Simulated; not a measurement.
**WS: magnetic order and moments**

This session on WS sets out to find which magnetic order is lowest.

Program: an electronic-structure code. Level of theory: DFT PBE, scalar-relativistic, plane waves, PAW for the base; runs at other levels say so in their headings and inputs. These are calculated values, not measurements.

3 further runs of the same task are left out: 1 for a known fault of the program, 2 that didn't finish.

## (1) The system as given

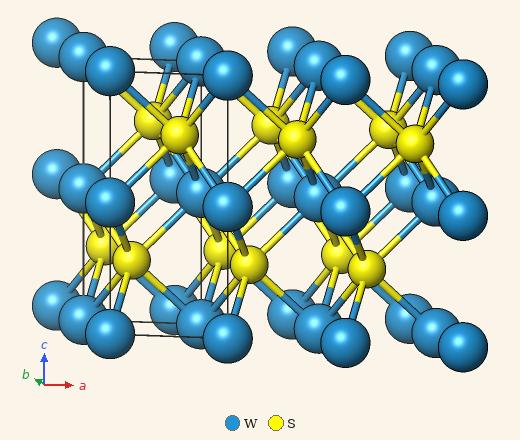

Start, viewed slightly off an axis; tungsten blue, sulfur yellow. 3×2×1 cells are drawn. Atoms on the faces are drawn again on the opposite ones.

Coordinates:

```
W S
1.0
     3.15107    0.00000    0.00000
    -1.57553    2.72890    0.00000
     0.00000    0.00000    6.75948
W S
2 2
Cartesian
  0.0000 0.0000 0.0000
  0.0000 0.0000 3.3797
  0.0000 1.8193 1.6899
  1.5755 0.9096 5.0696
```

It is the result of an earlier relaxation at this level (volume 14.53 Å³/atom; gap on the mesh: none (metal)).

This is a hypothetical structure, made by putting the elements on a prototype's sites.

## (2) Start: no spin polarisation, with r2SCAN

The input, input.yaml:

```yaml
crystal:
  lattice:
    - [3.1510673563, 0.0, 0.0]
    - [-1.5755336781, 2.7289043796, 0.0]
    - [0.0, 0.0, 6.7594819029]
  atoms:
    - { symbol: W, position: [0.0, 0.0, 0.0] }
    - { symbol: W, position: [0.0, 0.0, 0.5] }
    - { symbol: S, position: [0.3333333333, 0.6666666667, 0.25] }
    - { symbol: S, position: [0.6666666667, 0.3333333333, 0.75] }
basis:
  ecutwfc: 500
kpoints:
  mp_grid: { grid: [12, 12, 8] }
hamiltonian:
  xc: r2scan
scf:
  occupations: { method: gaussian, width: 0.1 }
  lower_state_search: "off"
output:
  forces: true
  stress: true
  eigenvalues: true
```

Command:

```
$ dft run input.yaml --threads 1 --pin off --max-ram 2560MiB --backend cpu --events-out ev --progress --plain --runs-dir out
```

The log of the run (excerpt; [...] marks lines left out):

```text
Warning: RAYON_NUM_THREADS=1 ignored (pool sized by the plan → 1); use --threads N
[...]
Pseudopotentials: kind: paw
Pseudopotential: W, paw, valence charge 14, recommended cutoff 500 eV (meta_gga), W.paw
Pseudopotential: S, paw, valence charge 6, recommended cutoff 500 eV (meta_gga), S.paw
Functional definition: r2SCAN
[...]
Crystal: 4 atoms, lattice volume = 58.125 Å³
Basis set: ecut = 500 eV, 1453 PW (Γ), exchange–correlation on 96×96×200 points (64 copies of the dense FFT grid, shifted against one another)
Bands: 24, of which v1, the nominal top of the filled ones, is band 20 counted from 1 (19 counted from 0)
Symmetry: 24 space group operations
Space group: P63/mmc (ITA 194), of the structure as read, at distance tolerance 3.9e-5 Å
k-points: 95 of 1152
[...]
SCF iter   1: F=-22605.841260 eV  HF=-22605.719138 eV  |F-HF|=1.22e-1  |Δ(HF+E_count)|=         —  Δρ=1.11e-2  dr2=4.01e-2  dr2_τ=1.08e-1  ethr=1.77e-3  ⟨swp⟩=5.3  Hψ=11038  notcnv=0
[...]
SCF iter   7: F=-22605.862336 eV  HF=-22605.862336 eV  |F-HF|=8.49e-9  |Δ(HF+E_count)|=   1.91e-7  Δρ=4.39e-6  dr2=6.44e-9  dr2_τ=2.66e-10  ethr=2.50e-10  ⟨swp⟩=6.6  Hψ=9848  notcnv=0
[...]
SCF converged after 7 iterations
Free energy (F): -22605.862336 eV
[...]
E sigma→0 (E₀):  -22605.856982 eV
Entropy (-TS):   -0.010709 eV (-2.677 meV/atom)
Fermi energy:    18.903530 eV
[...]
--- Forces (eV/Å), atoms counted from 1 ---
  atom   1  W     -0.00000000    -0.00000000    -0.00000000
  atom   2  W     -0.00000000     0.00000000     0.00000000
  atom   3  S     -0.00000000     0.00000000    -0.00000000
  atom   4  S      0.00000000    -0.00000000     0.00000000
[...]
--- Stress (GPa, compression-positive) ---
       -2.173347       0.000000       0.000000
        0.000000      -2.173347      -0.000000
        0.000000      -0.000000      -3.942774
  P = ⅓ Tr σ = -2.7632 GPa (-27.632 kbar)
--- Band table (eV; the first three rows and the last of 95) ---
  k-point 0: bands = ["-57.8455", "-57.8412", "-21.8062", "-21.6407", "-21.2745", "-21.2745", "-21.2619", "-21.2619", "0.4926", "2.2498", "8.1211", "13.4328", "13.4328", "13.5167", "13.6002", "16.4267", "16.4267", "16.6464", "16.6464", "17.2930", "17.2930", "18.5366", "19.2604", "19.2604"]
[...]
```

Wall time 9.5 s (1 thread of Intel Xeon 6975P-C (Granite Rapids), shared host); peak memory 0.56 GiB.

Result: -5651.4642 eV/atom at zero smearing, pressure -2.76 GPa and no gap on the mesh.

## (3) Magnetic start with r2SCAN: large parallel starting moments

input.yaml: that of step 2 with these lines changed.

```diff
@@ -6,4 +6,4 @@
   atoms:
-    - { symbol: W, position: [0.0, 0.0, 0.0] }
-    - { symbol: W, position: [0.0, 0.0, 0.5] }
+    - { symbol: W, position: [0.0, 0.0, 0.0], spin: 2.5 }
+    - { symbol: W, position: [0.0, 0.0, 0.5], spin: 2.5 }
     - { symbol: S, position: [0.3333333333, 0.6666666667, 0.25] }
@@ -23 +23,4 @@
   eigenvalues: true
+  populations: true
+magnetization:
+  spin_polarized: true
```

Command:

```
$ dft run input.yaml --threads 1 --pin off --max-ram 2560MiB --backend cpu --events-out ev --progress --plain --runs-dir out
```

The log of the run (excerpt; [...] marks lines left out):

```text
Warning: RAYON_NUM_THREADS=1 ignored (pool sized by the plan → 1); use --threads N
[...]
[... 4 set-up lines as earlier in the session ...]
[...]
Crystal: 4 atoms, lattice volume = 58.125 Å³
Basis set: ecut = 500 eV, 1453 PW (Γ), exchange–correlation on 96×96×200 points (64 copies of the dense FFT grid, shifted against one another)
Bands: 27, of which v1, the nominal top of the filled ones, is band 20 counted from 1 (19 counted from 0)
[... 2 set-up lines as earlier in the session ...]
Magnetic group: BNS 194.263 (UNI 1493), of the structure as read, at distance tolerance 3.9e-5 Å
k-points: 95 of 1152
[...]
Starting moments: Σ|m| = 5 μB on 2 of 4 sites
[...]
WARN: the starting moments were not kept: the SCF closed with an absolute magnetisation of 2.8e-5 μB, where they sum to 5 μB in size (2 sites). That is at most 0.1 of that sum. Measured as dr2_m measures the in/out step, that magnetisation stands 8.5e-11 eV from none, at or under the [...]
Per-site moments (μB) at R_I (Å): [(9.334131036579981e-6, 1.0242470567910462), (9.334131036632826e-6, 1.0242470567910462), (-1.0322038292988913e-6, 1.0242470567910462), (-1.032203829280677e-6, 1.0242470567910462)]
Free energy (F): -22605.862336 eV
[...]
E sigma→0 (E₀):  -22605.856982 eV
Entropy (-TS):   -0.010709 eV (-2.677 meV/atom)
Fermi energy:    18.903524 eV
[...]
--- Forces (eV/Å), atoms counted from 1 ---
  atom   1  W     -0.00000000     0.00000000     0.00000000
  atom   2  W     -0.00000000     0.00000000     0.00000000
  atom   3  S     -0.00000000     0.00000000    -0.00000000
  atom   4  S      0.00000000     0.00000000     0.00000000
[...]
--- Stress (GPa, compression-positive) ---
       -2.173473      -0.000000       0.000000
        0.000000      -2.173473      -0.000000
        0.000000      -0.000000      -3.942370
  P = ⅓ Tr σ = -2.7631 GPa (-27.631 kbar)
--- Band table (eV; the first three rows and the last of 190) ---
[... band rows left out ...]
[...]
--- Löwdin populations: 4 sites ---
  site symbol       q [e]    m [muB]
     0      W     13.7970     0.0000
     1      W     13.7970     0.0000
     2      S      5.9868    -0.0000
     3      S      5.9868    -0.0000
  spilling = 0.010810 (of n_electrons = 40.000000)
```

It took 59 s on 1 thread of Intel Xeon 6975P-C (Granite Rapids), shared host; peak memory 0.67 GiB.

This run gives -5651.4642 eV/atom at zero smearing, pressure -2.76 GPa and no gap on the mesh. The moments have vanished. The log warns that the starting moments were lost; that the state wasn't tested for a lower one.

## (4) The magnetic starts in order of energy with r2SCAN

All runs keep the base geometry. Energies are extrapolated to zero smearing. Site moments are spin moments in atom-centred spheres that scale with the neighbour distance.

```csv
start,ends,energy above the lowest (meV/atom),site moments (μB),gap on the mesh (eV),pressure (GPa),CPU time
no spin,non-magnetic (imposed),0.00,none,metal,-2.8,9.5 s
large parallel starting moments,non-magnetic,0.00,none over 0.05,metal,-2.8,59 s
```

## (5) Results

| quantity | value |
| --- | --- |
| magnetic state with r2SCAN | non-magnetic from all starts in the table |

No start in the table with r2SCAN keeps a moment. The runs treat W without spin-orbit coupling.
